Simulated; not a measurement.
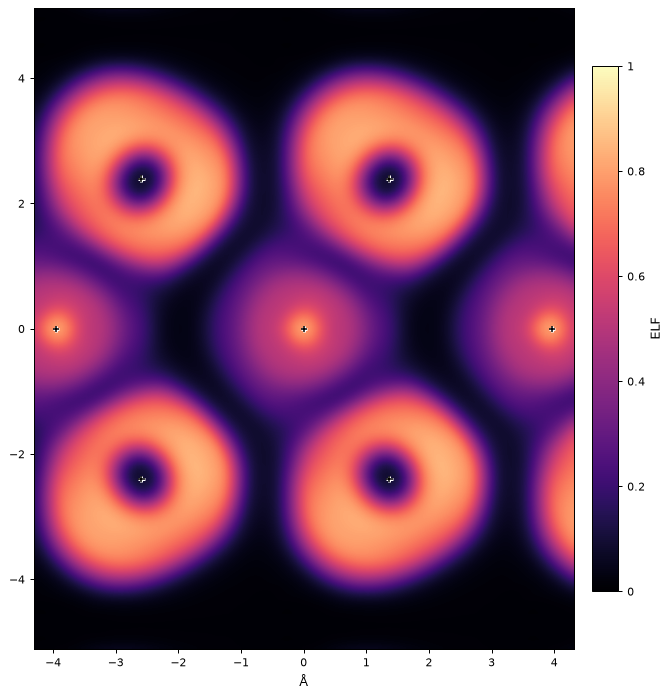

The ELF on a plane through atoms (crosses mark nuclei in the plane).

These are results of an electronic-structure code, DFT, PBEsol, plane waves, PAW, not measurements.

Candidates:
A. BeAsI₅, a = 5.02 Å, b = 5.02 Å, c = 7.85 Å, α = 90.00°, β = 90.00°, γ = 90.00°. Space group P4/mmm; a cell that goes back to a database of computed crystals (as listed there, or changed since), not necessarily the ambient phase; started from the SiSnPd5-123 prototype, which need not be the ambient phase.
B. SrZrBr₆, a = 9.14 Å, b = 3.88 Å, c = 12.59 Å, α = 89.94°, β = 90.00°, γ = 90.00°. Space group Amm2; a cell that goes back to a database of computed crystals (as listed there, or changed since), not necessarily the ambient phase; started from the TaNbAl6-123 prototype, which need not be the ambient phase; changed on purpose from its base cell (shaken).
C. Y₂HgSe₄, a = 6.74 Å, b = 6.74 Å, c = 3.96 Å, α = 90.00°, β = 90.00°, γ = 90.00°. Space group P-42m; a cell that goes back to a database of computed crystals (as listed there, or changed since), not necessarily the ambient phase; started from the Cu2WS4-111 prototype, which need not be the ambient phase.

Q: Which system is this?

A: Candidate C: Y₂HgSe₄ on the (110) plane of the conventional cell, which holds Hg and Se. Hg–Se (2.76 Å): the ELF is about 0.30 at the midpoint and 0.20 at its lowest between the atoms.

Run times: 3 timed runs behind this (PBEsol relaxation; inputs of 7 to 8 atoms) needed 34 s to 2.6 min of wall time each, on 4 threads of Arm Neoverse V1 or Intel Xeon 6975P-C (Granite Rapids). Launch command: `dft run input.yaml --threads 4 --pin off --max-ram 4608MiB --backend cpu --events-out ev --progress --plain --runs-dir out`. The hosts were shared, so the times are rough. The program was a development build.
